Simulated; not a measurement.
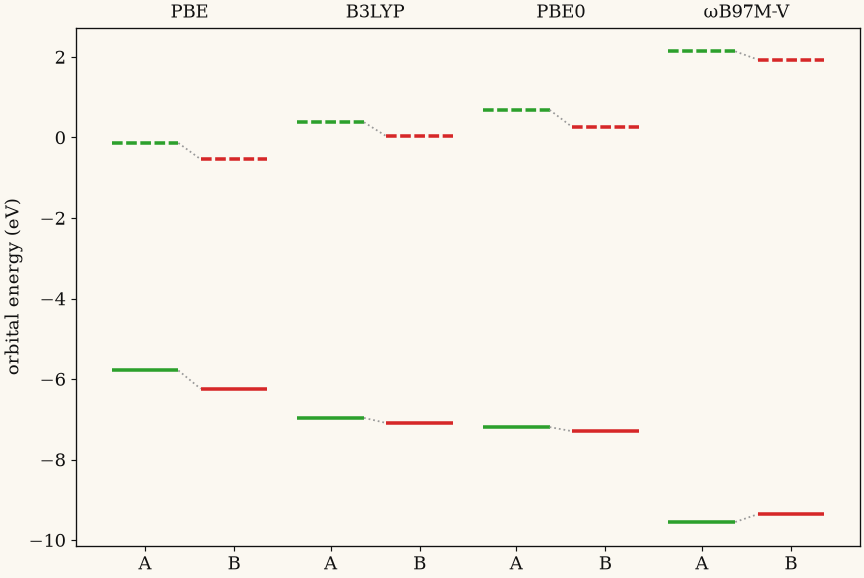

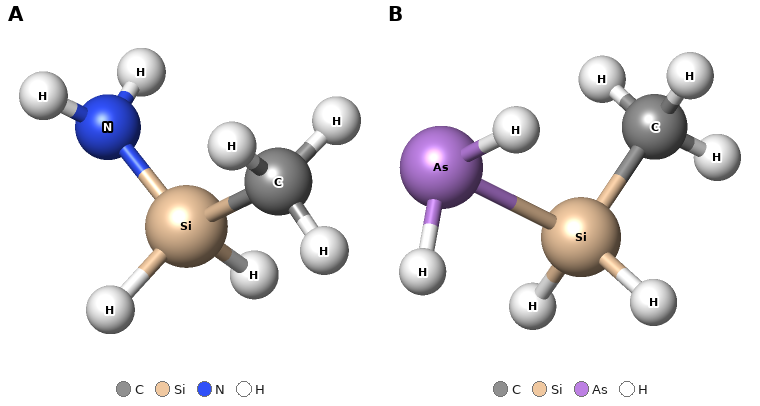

One change: A, CH₇NSi (SMILES C[SiH2]N), becomes B, CH₇AsSi (SMILES C[SiH2][AsH2]). NH₂ on Si is replaced by AsH₂. HOMO (solid) and LUMO (dashed) computed in def2-TZVPP at PBE0-D4/def2-TZVP geometries, both minima by their frequencies, gas phase. Empty levels above zero depend strongly on the basis.

### What does the change do to HOMO and LUMO?

PBE: the HOMO falls by 0.46 eV, the LUMO falls by 0.40 eV, and the separation goes from 5.65 to 5.70 eV. B3LYP: the HOMO falls by 0.13 eV, the LUMO falls by 0.35 eV, and the separation goes from 7.34 to 7.12 eV. PBE0: the HOMO falls by 0.10 eV, the LUMO falls by 0.42 eV, and the separation goes from 7.88 to 7.56 eV. ωB97M-V: the HOMO rises by 0.19 eV, the LUMO falls by 0.20 eV, and the separation goes from 11.69 to 11.30 eV.

### Do the functionals agree on the effect?

Not on every direction; the HOMO shift lies between −0.46 and 0.19 eV and the LUMO shift between −0.42 and −0.20 eV, while the separations themselves differ by up to 6.0 eV between functionals.
